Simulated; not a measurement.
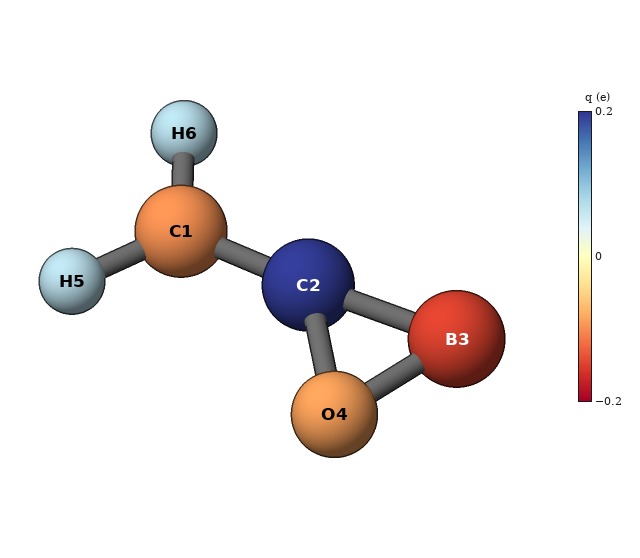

Atoms are coloured by their Mulliken charges. Charge 0, doublet. Computed geometry: PBE-D4/def2-SVP optimisation. No frequency run is at hand to confirm it as a minimum. Properties computed with UKS PBE-D4/def2-SVP.

Which atom carries the highest charge (most positive or least negative)?

C2 (0.19 e).

And the lowest?

B3 (−0.15 e).

Give the Mulliken charges atom by atom.

```json
{"atom": "C1", "value (e)": "−0.10"}
{"atom": "C2", "value (e)": "0.19"}
{"atom": "B3", "value (e)": "−0.15"}
{"atom": "O4", "value (e)": "−0.09"}
{"atom": "H5", "value (e)": "0.07"}
{"atom": "H6", "value (e)": "0.07"}
```

Mulliken values depend strongly on the basis set and can even reverse the polarity of a bond.

Run time: the run behind this (6 atoms in its input) took 14 s (wall time) on 2 threads of Arm Neoverse V1. The host was shared with other jobs. The program was a development build.
